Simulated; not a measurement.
## Run report: CmSi2, single-point calculation (part 3 of 3)

Continued. System: CmSi2 (slab, 12 atoms in the cell). Method: DFT, PBE, plane waves, PAW, spin-polarised; cutoff 420 eV, 7×6×1 k-mesh, cold smearing of 0.001 eV, collinear spins.  The settings are looser than a standard set-up, so the numbers are not reference values.

Geometry of the input (Å; fractional positions):
```
4.0593  0.0000  0.0000
-2.0297  5.3230  0.0000
0.0000  0.0000  23.7991
Si 0.4289  0.8570  0.3133
Cm 0.7334  0.4658  0.3372
Si 0.0296  0.0583  0.3382
Si 0.1428  0.2851  0.4268
Cm 0.4386  0.8771  0.4448
Si 0.7297  0.4589  0.4599
Si 0.8607  0.7219  0.5401
Cm 0.1518  0.3037  0.5552
Si 0.4476  0.8957  0.5732
Si 0.5608  0.1225  0.6618
Cm 0.8570  0.7150  0.6628
Si 0.1615  0.3238  0.6867
```

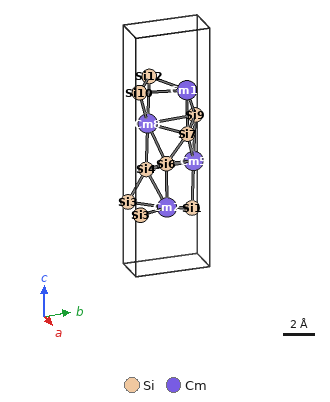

**Figure 1.** The input geometry (ball-and-stick view of the cell of the calculation, with the vacuum cut short, seen slightly off an axis; atoms are numbered from 1 in the order of the input).

**Output, continued**
```
--- Forces (eV/Å), atoms counted from 1 ---
  atom   1  Si    -0.01907709     0.00358065    -0.00283399
  atom   2  Cm    -0.01189726    -0.01902386     0.02850411
  atom   3  Si     0.01654370     0.01051730    -0.01333776
  atom   4  Si     0.03203749     0.00089143     0.02195460
  atom   5  Cm    -0.00215902     0.01748901     0.01223604
  atom   6  Si    -0.03748678     0.00266978    -0.01968883
  atom   7  Si     0.03748281    -0.00267200     0.01969063
  atom   8  Cm     0.00215902    -0.01749122    -0.01223989
  atom   9  Si    -0.03203379    -0.00088778    -0.02195065
  atom  10  Si    -0.01654650    -0.01051963     0.01333496
  atom  11  Cm     0.01189346     0.01902415    -0.02850137
  atom  12  Si     0.01908080    -0.00358597     0.00283227
  max |Σ_I F_I| component: 8.13e-6 eV/Å
--- Band table (eV; the first three rows and the last of 44) ---
  k-point 0 ↑: bands = ["-47.8421", "-47.8420", "-47.6734", "-47.6683", "-18.0002", "-17.9985", "-17.9335", "-17.9165", "-17.8276", "-17.7348", "-17.7240", "-17.7238", "-17.7160", "-17.5875", "-17.5821", "-17.5626", "-7.8370", "-7.0794", "-6.3140", "-5.8998", "-3.0325", "-1.9995", "-0.8948", "-0.4355", "-0.0395", "-0.0108", "0.0385", "0.3421", "0.3628", "0.5045", "0.6337", "0.6817", "0.8331", "0.8822", "0.8900", "0.9076", "0.9182", "0.9222", "0.9586", "0.9936", "1.0233", "1.0317", "1.0405", "1.0516", "1.0742", "1.0762", "1.0947", "1.1093", "1.1314", "1.1416", "1.1933", "1.2077", "1.2379", "1.2439", "1.2747", "1.2957", "1.3873", "1.4805", "1.5904", "1.9487", "1.9736", "2.0996", "2.5338", "2.6480", "3.1330", "4.3360", "4.4212", "4.6820", "4.7011", "5.2301", "5.5221", "5.6662", "5.7474", "6.2137", "6.5361", "6.6347", "6.7144", "6.9802", "7.4166", "7.4758"]
  k-point 1 ↑: bands = ["-47.8420", "-47.8420", "-47.6731", "-47.6686", "-18.0171", "-18.0049", "-17.9394", "-17.9245", "-17.8336", "-17.7282", "-17.7258", "-17.7250", "-17.7104", "-17.5913", "-17.5760", "-17.5571", "-7.6668", "-6.9379", "-6.2282", "-5.8218", "-3.3261", "-2.1173", "-1.0209", "-0.7347", "-0.3675", "-0.0708", "0.0147", "0.4456", "0.4579", "0.5335", "0.5391", "0.7060", "0.8280", "0.8598", "0.8930", "0.9234", "0.9432", "0.9677", "0.9847", "0.9867", "1.0187", "1.0204", "1.0464", "1.0465", "1.0702", "1.0902", "1.1114", "1.1224", "1.1341", "1.1356", "1.1799", "1.2058", "1.2200", "1.2913", "1.3451", "1.4708", "1.5013", "1.5681", "1.6697", "2.0007", "2.0732", "2.1177", "2.5443", "2.8962", "3.5133", "3.8120", "4.2606", "4.3984", "4.6202", "4.6572", "5.2585", "5.5761", "5.7783", "6.1107", "6.2414", "6.3594", "6.6828", "6.8065", "6.8921", "7.0840"]
  k-point 2 ↑: bands = ["-47.8420", "-47.8420", "-47.6723", "-47.6694", "-18.0451", "-18.0215", "-17.9576", "-17.9332", "-17.8405", "-17.7332", "-17.7296", "-17.7275", "-17.6869", "-17.5961", "-17.5656", "-17.5489", "-7.2235", "-6.6306", "-6.1167", "-5.6476", "-3.7957", "-2.4678", "-1.7625", "-1.1086", "-0.2738", "-0.2194", "0.0523", "0.3973", "0.4279", "0.5112", "0.6136", "0.7231", "0.8278", "0.8630", "0.8789", "0.9074", "0.9247", "0.9497", "0.9877", "0.9955", "0.9987", "1.0194", "1.0365", "1.0395", "1.0620", "1.1312", "1.1333", "1.1417", "1.1457", "1.1705", "1.1778", "1.2517", "1.2840", "1.3377", "1.4306", "1.5717", "1.6309", "1.7121", "1.8979", "1.9235", "2.0868", "2.5038", "2.7771", "3.2425", "3.5648", "3.7561", "3.7908", "4.2111", "4.5939", "4.6431", "4.9250", "5.1412", "5.3563", "5.4356", "5.8303", "5.9103", "6.2552", "6.6242", "6.7363", "6.8834"]
  k-point 21 ↓: bands = ["-44.1748", "-44.1748", "-44.0343", "-44.0310", "-15.4197", "-15.4041", "-15.3893", "-15.3851", "-15.3538", "-15.3237", "-15.2387", "-15.1917", "-15.1658", "-15.1024", "-15.0215", "-15.0020", "-6.0907", "-5.6611", "-5.4934", "-4.4715", "-4.3429", "-4.0535", "-3.6486", "-3.2542", "-0.5641", "-0.2670", "-0.0157", "1.3153", "1.4188", "1.4510", "1.5808", "1.6449", "1.8285", "1.9618", "2.5141", "2.7371", "2.9044", "3.3921", "3.4794", "4.1396", "4.1734", "4.5089", "4.5389", "4.6019", "4.6483", "4.6896", "4.6928", "4.7223", "4.7516", "4.7614", "4.7671", "4.8028", "4.8052", "4.8344", "4.8500", "4.8585", "4.8688", "4.8903", "4.8993", "4.9477", "4.9924", "5.0151", "5.0287", "5.0410", "5.1377", "5.4197", "5.5381", "5.5818", "5.9623", "6.3647", "6.5662", "6.7541", "6.9234", "7.2234", "7.2865", "7.6265", "8.2436", "8.3767", "8.5602", "8.8465"]
```

**Key numbers**

- outcome: converged
- electrons treated: 104
- free energy: −69867.8529 eV
- Fermi energy: 3.785 eV
- gap on the k-point mesh: none (metallic)
- net moment of the cell: 26.52 μB
- integrated absolute moment: 27.96 μB
- largest force (length of the vector): 0.042 eV/Å
- wall time: 46 s (CPU time 2.9 min)
- peak memory: 1.9 GiB

Settings noted for this run: scf.occupations.method set to cold (from gaussian); scf.occupations.width set to 0.001 (from 0.1); kpoints.mp_grid.grid set to [7, 6, 1] (from [9, 7, 1]). These settings are looser than, or depart from, a standard set-up, so the numbers are not reference values for this system. The electronic state found may not be the lowest one. Warnings of the run: no lower state was ruled out. Spin–orbit coupling is left out, which matters for Cm.

Hardware: 4 threads of Intel Xeon 6975P-C (Granite Rapids). The host was shared with other jobs. The program was a development build.
